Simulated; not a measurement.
# Te on the As site in GaAs: how the atoms around it move

Te on the As site in GaAs, a crystal with space group F4̄3m: charge state −1, in a supercell of 54 atoms. The atoms were relaxed with r²SCAN.

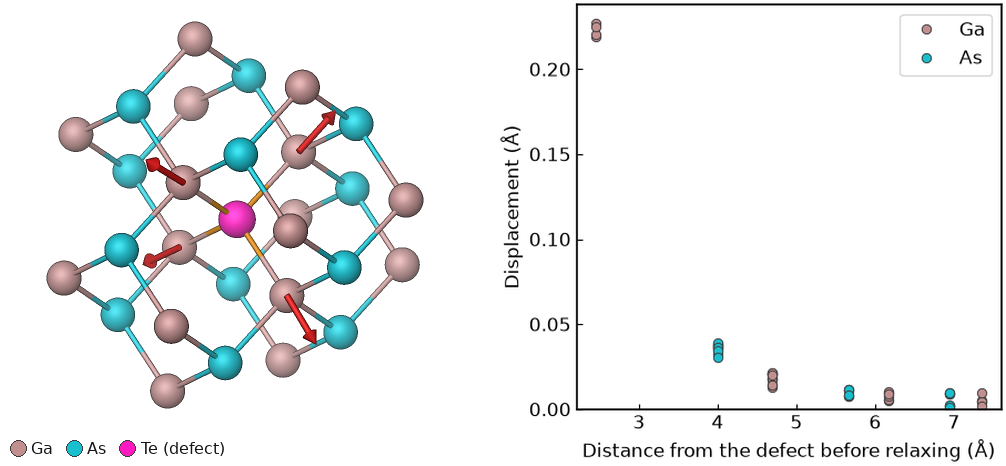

Left: the surroundings of the defect before relaxing, with arrows 7 times as long as the displacements. Right: how far each other atom moves.

The nearest neighbours of the Te atom are four Ga. Their distance from it grows from 2.45 to 2.68 Å on average. The largest displacement of another atom is 0.23 Å; beyond 6.0 Å, half the shortest distance between a defect and its periodic image, no atom moves by more than 0.02 Å.

The run (relaxation of atoms, r2SCAN, Ga27TeAs26, 54 atoms, charge -1, k-mesh 2×2×2, cutoff 500 eV) took 16 min on 4 threads of Arm Neoverse V2, shared host.
